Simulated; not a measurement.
# The stack of antimonene under In2Se2, shifted by a third of the diagonal between two gates

Aim: screening and gap of the neutral stack of antimonene under In2Se2, shifted by a third of the diagonal between oppositely charged gates.

Calculated with an electronic-structure code; plane-wave DFT, PBE-D3(BJ), built-in PAW.

**1. Starting point**

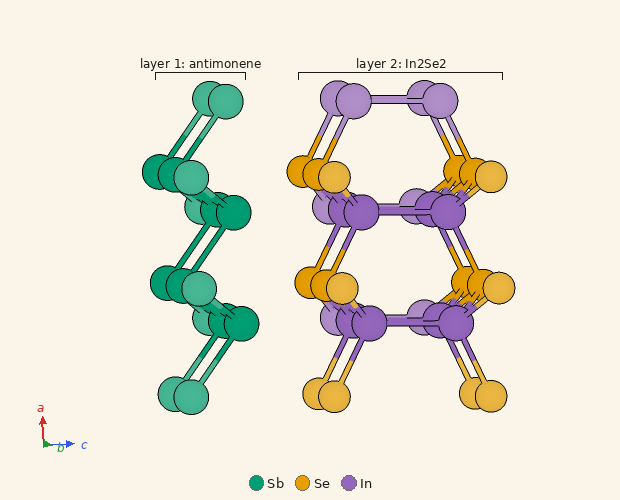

Start, viewed from the side, with the c axis across the page; antimony teal, selenium orange, indium purple. 2×2×1 cells are drawn. Some periodic images of atoms are drawn too.

The cell holds 6 atoms: 2 Sb, 2 Se and 2 In. Cell: a = 4.127 Å, b = 4.127 Å, c = 27.843 Å, α = 90.0°, β = 90.0°, γ = 120.0°. Regions: layer 1: antimonene, 2 atoms (2 Sb); layer 2: In2Se2, 4 atoms (2 Se and 2 In). Vacuum lies along c.

As a file:

```cif
data_structure
_symmetry_space_group_name_H-M 'P 1'
_symmetry_Int_Tables_number 1
_cell_length_a 4.1270
_cell_length_b 4.1270
_cell_length_c 27.8429
_cell_angle_alpha 90.000
_cell_angle_beta 90.000
_cell_angle_gamma 120.000
_cell_volume 410.69
loop_
_atom_site_label
_atom_site_type_symbol
_atom_site_fract_x
_atom_site_fract_y
_atom_site_fract_z
_atom_site_occupancy
Sb1 Sb 0.66667 0.33333 0.32324 1
Sb2 Sb 0.33333 0.66667 0.38250 1
Se3 Se 0.66667 0.33333 0.49205 1
In4 In 0.33333 0.66667 0.53340 1
In5 In 0.33333 0.66667 0.63540 1
Se6 Se 0.66667 0.33333 0.67676 1
```

**2. Relaxation**

The starting cell is a guess, so the in-plane lattice and the atoms are relaxed first, with the slab cut off from its images along the normal. The program lengthens the vector along the normal by itself, so c and the volume that it reports differ from the typed ones.

input.yaml reads:

```yaml
crystal:
  lattice:
    - [4.127, 0.0, 0.0]
    - [-2.0635, 3.5740868414, 0.0]
    - [0.0, 0.0, 27.8429094641]
  atoms:
    - { symbol: Sb, position: [0.6666666667, 0.3333333333, 0.3232420811] }
    - { symbol: Sb, position: [0.3333333333, 0.6666666667, 0.3825031293] }
    - { symbol: Se, position: [0.6666666667, 0.3333333333, 0.4920462791] }
    - { symbol: In, position: [0.3333333333, 0.6666666667, 0.5334016817] }
    - { symbol: In, position: [0.3333333333, 0.6666666667, 0.6354025162] }
    - { symbol: Se, position: [0.6666666667, 0.3333333333, 0.6767579189] }
  periodic: [true, true, false]
kpoints:
  mp_grid: { grid: [12, 12, 1] }
hamiltonian:
  xc: pbe
  dispersion: d3bj
scf:
  occupations: { method: fermi_dirac, width: 0.05 }
  convergence: { dr2_threshold: 1.0e-09 }
relax:
  f_tol: 0.004
  max_steps: 90
  cell: {}
output:
  write_potential: true
  write_density: true
  volumetric_format: npy
```

The run is started by

```sh
dft run input.yaml --threads 8 --pin off --max-ram 12288MiB --backend cpu --events-out ev --progress --plain --runs-dir out
```

Numbers of over 12 decimals in the logs are rounded to 6 here.

The program printed:

```text
Warning: crystal.periodic: the lattice vector that does not repeat stood 0.000° off the slab's normal, 27.843 Å along it as the deck builds it. The run solves the slab on a vector along the normal, 43.486 Å long, with every atom where it was (on the deck's vector they left 18.00 Å outside them, and the widest stretch free of ions among them is 3.05 Å). A fractional position that the run reports is one of the run's ce [...]
Warning: relax.cell: scf.convergence.dr2_threshold = 1e-9 eV is looser than the 1.52384413751e-10 eV advised for a relaxation that steers and ends on the stress (1e-10 eV for each atom of the cell: 6, times the square of relax.cell.stress_2d_tol = 0.05 N/m over 19.8 Å (the atoms' height at the walk's start and 5 Å past either face), 2.520e-2 GPa, over a crystal's default 0.05). What an SCF threshold leaves in a stress goes as its square root, and in the free energy as the threshold itself, and one threshold admits the most on a small cell: [figures from the program's tests cut] Set scf.convergence.dr2_threshold to 1.52384413751e-10 eV or tighter. [rest of the remark cut]
crystal.periodic: the lattice vector that does not repeat stood 0.000° off the slab's normal, 27.843 Å along it as the deck builds it. The run solves the slab on a vector along the normal, 43.486 Å long, with every atom where it was (on the deck's vector they left 18.00 Å outside them, and the widest stretch free of ions among them is 3.05 Å). A fractional position that the run reports is one of the run's cell, which [...]
Engine: dft, aarch64-unknown-linux-gnu
Pseudopotentials: kind: paw
Pseudopotential: Sb, paw, valence charge 15, recommended cutoff 420 eV (normal), Sb.paw
Pseudopotential: Se, paw, valence charge 16, recommended cutoff 420 eV (normal), Se.paw
Pseudopotential: In, paw, valence charge 13, recommended cutoff 420 eV (normal), In.paw
Functional definition: PBE
  parameter kappa = 0.804
  parameter beta = 0.066725
  exchange = pbe_x(kappa = kappa, mu = beta*pi^2/3)
  correlation = pbe_c(beta = beta)
Crystal: 6 atoms, lattice volume = 641.427 Å³
Basis set: ecut = 420 eV, 12361 PW (Γ), exchange–correlation on 60×60×600 points (8 copies of the dense FFT grid, shifted against one another)
Bands: 53, of which v1, the nominal top of the filled ones, is band 44 counted from 1 (43 counted from 0)
Symmetry: 6 space group operations
Space group: P3m1 (ITA 156), of the structure as read, at distance tolerance 8.6e-5 Å
k-points: 19 of 144 (time reversal used)
Non-local potential: Sb, projectors of the file, l = 0: 2, l = 1: 2, l = 2: 2, l = 3: 2
Non-local potential: Se, projectors of the file, l = 0: 2, l = 1: 2, l = 2: 3, l = 3: 1
Non-local potential: In, projectors of the file, l = 0: 2, l = 1: 2, l = 2: 2, l = 3: 2
PAW form: soft (Blöchl's): semilocal exchange-correlation on the pseudo side does not see the compensation charge
PAW one-centre angular grid: Sb, 590 points (default); XC on 64 Gauss nodes
PAW one-centre angular grid: Se, 590 points (default); XC on 64 Gauss nodes
PAW one-centre angular grid: In, 590 points (default); XC on 64 Gauss nodes
Initial density: superposition of atomic densities (neutral atoms: chi_scale 0, normalization atom), corrected by the library's trained network
Initial wavefunctions: pseudopotential atomic-orbital guess
Functional: x = pbe(κ = 0.804, μ = 0.219515), c = pbe(β = 0.066725)
SCF iter   1: F=—  HF=-35106.343217 eV  |F-HF|=—  |Δ(HF+E_count)|=         —  Δρ=1.34e-3  dr2=3.16e-1  ethr=1.77e-3  ⟨swp⟩=15.5  Hψ=5642  notcnv=0  defer=5
preconditioner: auto → Resta (q_TF=auto, 1.959 Å⁻¹)  ε∞=1.7  [insulator: Δε(μ)=0.692 eV  Ē_g=12.220 eV  σ=0.050 eV  W_gap=1.00  n_scr=92 (ndim 8)  ℏωp=10.2 eV  f_vac=0.690  D(μ)=0.00/eV (n_scr^D=0)  ε∞_Penn≈1.7  vacuum switching on, ρ_ref=1.1e-2 e/Å³]
SCF iter   2: F=—  HF=-35106.481059 eV  |F-HF|=—  |Δ(HF+E_count)|=   1.38e-1  Δρ=3.65e-3  dr2=2.60e0  ethr=3.60e-4  ⟨swp⟩=5.1  Hψ=2114  notcnv=0  defer=33  recentre
preconditioner: auto → LDOS  [metal: Δε(μ)=0.046 eV  Ē_g=12.508 eV  σ=0.050 eV  W_gap=0.23  n_scr=92 (ndim 8)  ℏωp=10.2 eV  f_vac=0.690  D(μ)=0.37/eV (n_scr^D=4)  β→1.0]
SCF iter   3: F=—  HF=-35106.315816 eV  |F-HF|=—  |Δ(HF+E_count)|=   1.65e-1  Δρ=6.83e-4  dr2=1.07e-1  ethr=3.60e-4  ⟨swp⟩=4.1  Hψ=1653  notcnv=0  defer=31
SCF iter   4: F=—  HF=-35106.308384 eV  |F-HF|=—  |Δ(HF+E_count)|=   7.43e-3  Δρ=4.46e-4  dr2=1.39e-2  ethr=1.21e-4  ⟨swp⟩=2.9  Hψ=1466  notcnv=0  defer=29
SCF iter   5: F=—  HF=-35106.306831 eV  |F-HF|=—  |Δ(HF+E_count)|=   1.55e-3  Δρ=2.24e-4  dr2=8.30e-4  ethr=1.58e-5  ⟨swp⟩=2.5  Hψ=1399  notcnv=0  defer=29
SCF iter   6: F=—  HF=-35106.306829 eV  |F-HF|=—  |Δ(HF+E_count)|=   2.94e-6  Δρ=1.41e-4  dr2=1.61e-4  ethr=9.43e-7  ⟨swp⟩=2.9  Hψ=1485  notcnv=0  defer=29
SCF iter   7: F=—  HF=-35106.306882 eV  |F-HF|=—  |Δ(HF+E_count)|=   5.39e-5  Δρ=5.96e-5  dr2=4.29e-5  ethr=1.83e-7  ⟨swp⟩=2.5  Hψ=1615  notcnv=0  defer=29
SCF iter   8: F=—  HF=-35106.306900 eV  |F-HF|=—  |Δ(HF+E_count)|=   1.73e-5  Δρ=2.78e-5  dr2=9.89e-6  ethr=4.88e-8  ⟨swp⟩=2.9  Hψ=1386  notcnv=0  defer=29
SCF iter   9: F=—  HF=-35106.306906 eV  |F-HF|=—  |Δ(HF+E_count)|=   6.07e-6  Δρ=7.06e-6  dr2=5.10e-7  ethr=1.12e-8  ⟨swp⟩=2.2  Hψ=1514  notcnv=0  defer=29
SCF iter  10: F=—  HF=-35106.306879 eV  |F-HF|=—  |Δ(HF+E_count)|=   2.69e-5  Δρ=1.88e-6  dr2=3.81e-8  ethr=5.80e-10  ⟨swp⟩=2.9  Hψ=1716  notcnv=0  defer=29
SCF iter  11: F=—  HF=-35106.306879 eV  |F-HF|=—  |Δ(HF+E_count)|=   2.43e-8  Δρ=5.85e-7  dr2=6.95e-9  ethr=4.32e-11  ⟨swp⟩=3.0  Hψ=1783  notcnv=0  defer=29
SCF iter  12: F=—  HF=-35106.306879 eV  |F-HF|=—  |Δ(HF+E_count)|=   4.39e-9  Δρ=2.68e-7  dr2=1.09e-9  ethr=7.90e-12  ⟨swp⟩=2.9  Hψ=1521  notcnv=0  defer=29
SCF iter  13: F=-35106.306879 eV  HF=-35106.306879 eV  |F-HF|=1.67e-10  |Δ(HF+E_count)|=  4.37e-10  Δρ=1.03e-7  dr2=2.16e-10  ethr=1.14e-12  ⟨swp⟩=10.4  Hψ=6390  notcnv=0
SCF 1 converged in 13 iterations: F = -35106.306879 eV  dr2 = 2.16e-10
  greatest PAW one-centre occupation: 1.000 electrons in one spin orbital (limit 2), on the Se atom at site 2 (counted from 0), in its partial waves of l = 2
relax step   1: F+E_penalty+E_count = -35106.30687891 eV  Δ(F+E_penalty+E_count) = +0.000e0 eV  max|allowed force component| = 6.663e-1 eV/Å  Δτ_max = 0.0000 Å  P = -0.492 N/m  Ω = 641.427 Å³  fix = [c, alpha, beta]  reactions: c +0.000 N/m  (13 SCF iters, accepted)
Crystal: 6 atoms, lattice volume = 621.307 Å³
Basis set: ecut = 420 eV, 12121 PW (Γ), exchange–correlation on 60×60×600 points (8 copies of the dense FFT grid, shifted against one another)
[...]
SCF iter  11: F=—  HF=-35106.379557 eV  |F-HF|=—  |Δ(HF+E_count)|=   6.54e-8  Δρ=8.26e-7  dr2=1.66e-8  ethr=3.88e-10  ⟨swp⟩=2.3  Hψ=1733  notcnv=0  defer=14
SCF iter  12: F=—  HF=-35106.379557 eV  |F-HF|=—  |Δ(HF+E_count)|=  2.26e-10  Δρ=2.36e-7  dr2=3.22e-9  ethr=1.89e-11  ⟨swp⟩=3.0  Hψ=1619  notcnv=0  defer=14
SCF iter  13: F=—  HF=-35106.379557 eV  |F-HF|=—  |Δ(HF+E_count)|=  1.75e-10  Δρ=1.61e-7  dr2=1.11e-9  ethr=1.14e-12  ⟨swp⟩=10.9  Hψ=6585  notcnv=0
SCF iter  14: F=-35106.379557 eV  HF=-35106.379557 eV  |F-HF|=1.38e-10  |Δ(HF+E_count)|=  8.00e-11  Δρ=7.11e-8  dr2=6.11e-11  ethr=1.14e-12  ⟨swp⟩=8.4  Hψ=4932  notcnv=0
SCF 3 converged in 14 iterations: F = -35106.379557 eV  dr2 = 6.11e-11
relax step   3: F+E_penalty+E_count = -35106.37955668 eV  Δ(F+E_penalty+E_count) = -7.268e-2 eV  max|allowed force component| = 6.514e-2 eV/Å  Δτ_max = 0.0923 Å  P = -0.827 N/m  Ω = 630.071 Å³  energy of the carried Pulay correction = +6.063e-4 eV  fix = [c, alpha, beta]  reactions: c -0.000 N/m  (14 SCF iters, accepted)
[...]
relax step   4: F+E_penalty+E_count = -35106.38698751 eV  Δ(F+E_penalty+E_count) = -7.431e-3 eV  max|allowed force component| = 9.813e-2 eV/Å  Δτ_max = 0.0975 Å  P = -0.489 N/m  Ω = 620.719 Å³  energy of the carried Pulay correction = +1.114e-3 eV  fix = [c, alpha, beta]  reactions: c -0.000 N/m  (11 SCF iters, accepted)
[...]
relax step   5: F+E_penalty+E_count = -35106.38725401 eV  Δ(F+E_penalty+E_count) = -2.665e-4 eV  max|allowed force component| = 6.439e-2 eV/Å  Δτ_max = 0.0839 Å  P = +0.124 N/m  Ω = 615.589 Å³  energy of the carried Pulay correction = +1.395e-3 eV  fix = [c, alpha, beta]  (11 SCF iters, rejected (line search))
[...]
relax step   6: F+E_penalty+E_count = -35106.38938505 eV  Δ(F+E_penalty+E_count) = -2.398e-3 eV  max|allowed force component| = 5.323e-3 eV/Å  Δτ_max = 0.0357 Å  P = -0.030 N/m  Ω = 617.952 Å³  energy of the carried Pulay correction = +1.265e-3 eV  fix = [c, alpha, beta]  reactions: c -0.000 N/m  (10 SCF iters, accepted)
[...]
relax step   7: F+E_penalty+E_count = -35106.38940432 eV  Δ(F+E_penalty+E_count) = -1.927e-5 eV  max|allowed force component| = 3.783e-4 eV/Å  Δτ_max = 0.0027 Å  P = -0.001 N/m  Ω = 617.786 Å³  energy of the carried Pulay correction = +1.274e-3 eV  fix = [c, alpha, beta]  reactions: c -0.000 N/m  (8 SCF iters, accepted)
Initial wavefunctions: pseudopotential atomic-orbital guess (no wavefunctions were taken with the density)
iter 1 solved again at ethr=4.40e-7 eV; its pass at ethr=3.10e-3 eV (dr2=3.87e-4 eV) is discarded
SCF iter   1: F=—  HF=-35106.388160 eV  |F-HF|=—  |Δ(HF+E_count)|=         —  Δρ=2.64e-5  dr2=7.41e-7  ethr=4.40e-7  ⟨swp⟩=5.2  Hψ=9199  notcnv=0
SCF iter   2: F=—  HF=-35106.388109 eV  |F-HF|=—  |Δ(HF+E_count)|=   5.03e-5  Δρ=1.26e-5  dr2=1.86e-7  ethr=8.42e-10  ⟨swp⟩=4.1  Hψ=2565  notcnv=0
SCF iter   3: F=—  HF=-35106.388110 eV  |F-HF|=—  |Δ(HF+E_count)|=   2.86e-7  Δρ=3.53e-6  dr2=5.14e-7  ethr=2.11e-10  ⟨swp⟩=3.3  Hψ=1955  notcnv=0
SCF iter   4: F=—  HF=-35106.388110 eV  |F-HF|=—  |Δ(HF+E_count)|=   5.52e-9  Δρ=2.62e-6  dr2=3.54e-7  ethr=2.11e-10  ⟨swp⟩=2.2  Hψ=1160  notcnv=0
SCF iter   5: F=—  HF=-35106.388110 eV  |F-HF|=—  |Δ(HF+E_count)|=   1.58e-8  Δρ=1.22e-6  dr2=6.26e-8  ethr=2.11e-10  ⟨swp⟩=1.4  Hψ=1026  notcnv=0
SCF iter   6: F=—  HF=-35106.388110 eV  |F-HF|=—  |Δ(HF+E_count)|=   2.52e-9  Δρ=3.46e-7  dr2=3.33e-9  ethr=7.11e-11  ⟨swp⟩=1.8  Hψ=1133  notcnv=0
SCF iter   7: F=-35106.388110 eV  HF=-35106.388110 eV  |F-HF|=1.54e-9  |Δ(HF+E_count)|=  7.64e-10  Δρ=1.54e-7  dr2=7.14e-10  ethr=1.14e-12  ⟨swp⟩=11.4  Hψ=7403  notcnv=0
SCF 8 converged in 7 iterations: F = -35106.388110 eV  dr2 = 7.14e-10
relax step   8: F+E_penalty+E_count = -35106.38810975 eV  Δ(F+E_penalty+E_count) = +1.295e-3 eV  max|allowed force component| = 4.725e-4 eV/Å  Δτ_max = 0.0000 Å  P = +0.000 N/m  Ω = 617.786 Å³  fix = [c, alpha, beta]  reactions: c +0.000 N/m  stress off target by 1.47e-4 N/m on what of the cell is left free  SCF on the basis re-selected at this cell (its energy is not comparable with the rows above)  (7 SCF iters)
basis re-selected at this cell: Δ(F+E_penalty+E_count) = +1.295e-3 eV, ΔP = +0.001 N/m vs the last step (what re-selecting the basis moved, of the pressure what is left beyond the Pulay correction that the steps carried, after the strain that the cell walked since its last selection, with what the two solves' SCF thresholds leave and, on support functions, any second-order correction that the steps lacked; it is no m [...]
WARN: The output density's exchange-correlation potential varies sharply where the density is thin. Do not read a vacuum level from v_tot or v_xc, or from such a field of the output density. On a cell that repeats whose density bears no net charge and no dipole along the vacuum's axis use v_es (v_loc + v_h of the components); under efield.dipole_correction with no amplitude use v_es + v_field, which holds any externa [...]
SCF converged after 7 iterations
Free energy (F): -35106.388110 eV
Harris-Foulkes:  -35106.388110 eV  (|F-HF|=1.54e-9)
Internal energy: -35106.388072 eV  (E = F + TS)
E sigma→0 (E₀):  -35106.388091 eV
Entropy (-TS):   -0.000038 eV (-0.006 meV/atom)
Fermi energy:    -4.418070 eV
--- Per-component energies (eV) ---
  E_band       = -2393.720425
  E_kinetic    = 1135.226380
  E_local      = -340407.108834  (includes V_loc(G=0)·N_el)
  E_nonlocal   = 267.278480
  E_hartree    = 169177.093291
  E_xc         = -914.627566
  E_vxc        = -585.525322  (∫ρ·V_xc dr)
  E_paw        = -21283.178739  (= ΣΔE_a)
  E_vpaw       = -1157.768009  (= ΣTr[D̂ρ^β])
  E_aug_tail   = -0.001156  (compensation charges beyond the density's cutoff)
  E_ewald      = 156920.598136
  E_disp       = -1.668064  (pairwise vdW)
  E_smearing   = -0.000038  (= −TS)
  E_closure    = 0.000000  (closes the sum)
  Σ components = -35106.388110   (vs F -35106.388110, Δ=0.00e0)
--- Forces (eV/Å), atoms counted from 1 ---
  atom   1  Sb     0.00000000     0.00000000     0.00000107
  atom   2  Sb     0.00000000    -0.00000000     0.00047267
  atom   3  Se     0.00000000     0.00000000    -0.00016236
  atom   4  In     0.00000000    -0.00000000    -0.00005976
  atom   5  In     0.00000000    -0.00000000    -0.00020851
  atom   6  Se     0.00000000     0.00000000    -0.00004186
  max |Σ_I F_I| component: 1.25e-6 eV/Å
--- 2D stress c σ (N/m, compression-positive) ---
        0.000147      -0.000000      -0.000000
       -0.000000       0.000147      -0.000000
       -0.000000      -0.000000       0.000000
  P = ½ c Tr σ = 0.0001 N/m
--- Band table (eV; the first three rows and the last of 19) ---
  k-point 0: bands = [... 40 lower, -6.3686, -5.2875, -4.7361, -4.7361, -4.1372, -3.2157, -2.6390, -1.9711, ... 5 higher]
  k-point 1: bands = [... 40 lower, -6.2337, -5.5012, -5.1176, -4.9168, -3.8209, -2.8246, -2.4342, -1.9081, ... 5 higher]
  k-point 2: bands = [... 40 lower, -6.6512, -6.0320, -5.3149, -5.0953, -3.4647, -2.9140, -2.4674, -1.6331, ... 5 higher]
  k-point 18: bands = [... 40 lower, -7.3362, -7.2658, -6.5593, -6.5262, -3.7658, -3.1380, -2.9108, -2.0805, ... 5 higher]
  the weakly bound empty levels are not read free of the cell's end (no_gap_told)
--- Relaxed structure (7 steps of the walk, 5 accepted, 1 SCFs on fresh bases) ---
  F+E_penalty+E_count = -35106.38810975 eV   max|allowed force component| = 4.725e-4 eV/Å   (the final SCF, on the basis selected at the relaxed cell)
  cell:  # Å, volume = 617.7861 Å³
    - [4.050232, 0.0, 0]
    - [-2.025116, 3.507604, 0]
    - [0, 0, 43.485819]
  atoms:
    - { symbol: Sb, position: [0.666667, 0.333333, 0.205324] }
    - { symbol: Sb, position: [0.333333, 0.666667, 0.243365] }
    - { symbol: Se, position: [0.666667, 0.333333, 0.313174] }
    - { symbol: In, position: [0.333333, 0.666667, 0.342834] }
    - { symbol: In, position: [0.333333, 0.666667, 0.407221] }
    - { symbol: Se, position: [0.666667, 0.333333, 0.436668] }
```

Wall time 71 s (8 threads of Arm Neoverse V2, shared host); peak memory 1.9 GiB; 9.1 min of CPU time.

The steps of the relaxation:

```
step  energy less that of the first step (eV)  largest force component (eV/Å)  volume (Å³)
   1                                   0.0000                          0.6663       641.43
   2                                   0.0560                          1.3904       621.31
   3                                  -0.0727                          0.0651       630.07
   4                                  -0.0801                          0.0981       620.72
   5                                  -0.0804                          0.0644       615.59
   6                                  -0.0825                          0.0053       617.95
   7                                  -0.0825                          0.0004       617.79
  8*                                  -0.0812                          0.0005       617.79
```

Relaxation steps marked * repeat the geometry before them on a plane-wave basis chosen anew for their cell, so energy and pressure can jump there. Relaxation steps 2, 5 were tried and not accepted.

Forces are held to the 6 operations that the run works with; a distortion that breaks them can't arise in this run.

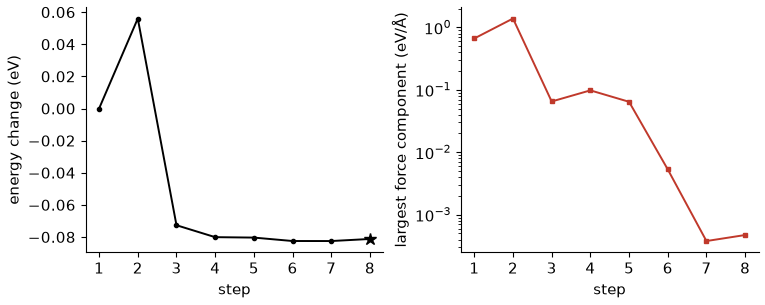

Energy and largest force along the relaxation. Stars mark steps on a basis chosen anew.

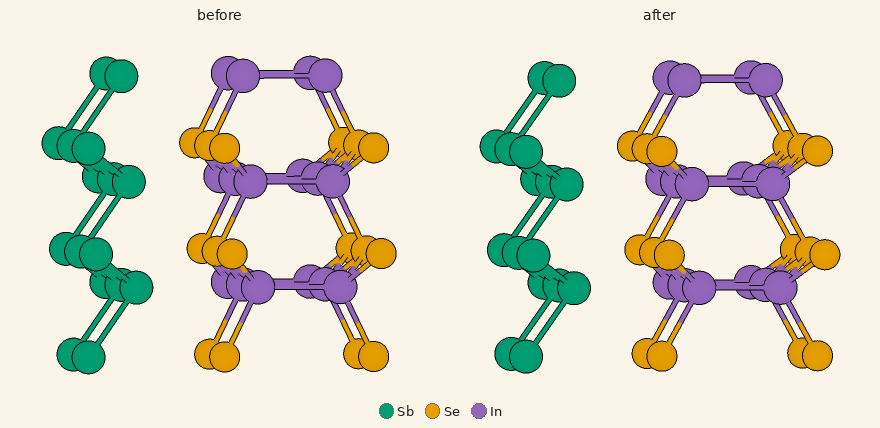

Before and after, at one scale.

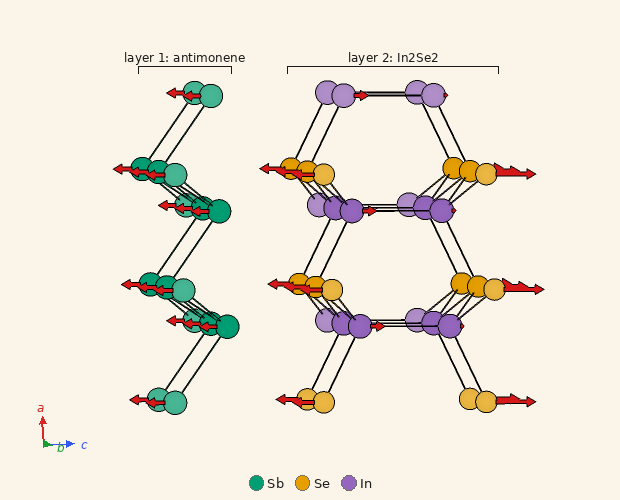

Displacements in the relaxation, exaggerated, measured against the changing cell; the longest in the cell stands for 0.15 Å. 2×2×1 cells are drawn. Some periodic images of atoms are drawn too.

```
cell as run  before  after  change
      a (Å)   4.127  4.050  -1.9 %
      b (Å)   4.127  4.050  -1.9 %
```

The atoms that moved most (Å, along periodic axes as changes of fractional coordinates times the final cell, across vacuum about the mean position):

```
atom     dx     dy      dz  length
 Se6  0.000  0.000   0.146   0.146
 Se3  0.000  0.000  -0.081   0.081
 Sb1  0.000  0.000  -0.071   0.071
 Sb2  0.000  0.000  -0.067   0.067
 In4  0.000  0.000   0.057   0.057
 In5  0.000  0.000   0.017   0.017
```

The relaxed structure:

```cif
data_structure
_symmetry_space_group_name_H-M 'P 1'
_symmetry_Int_Tables_number 1
_cell_length_a 4.0502
_cell_length_b 4.0502
_cell_length_c 43.4858
_cell_angle_alpha 90.000
_cell_angle_beta 90.000
_cell_angle_gamma 120.000
_cell_volume 617.79
loop_
_atom_site_label
_atom_site_type_symbol
_atom_site_fract_x
_atom_site_fract_y
_atom_site_fract_z
_atom_site_occupancy
Sb1 Sb 0.66667 0.33333 0.20532 1
Sb2 Sb 0.33333 0.66667 0.24337 1
Se3 Se 0.66667 0.33333 0.31317 1
In4 In 0.33333 0.66667 0.34283 1
In5 In 0.33333 0.66667 0.40722 1
Se6 Se 0.66667 0.33333 0.43667 1
```

The lattice constant a goes from 4.127 to 4.050 Å.

(Part 1 of 3 ends here.)

[Logs are printed without paths, hosts, clocks, repeated set-up lines and the standing remarks that a program may print on its own settings, such as how far it seeks lower states.]

[Hosts, paths, dates, database ids (printed as entryN), source tags and the programs' standing remarks are cut or masked in the printed files.]

[Maps of the electrostatic potential energy from the program leave out the sawtooth potential of an applied field or a dipole correction, so their vacuum need not be flat; planar profiles and work functions include it.]
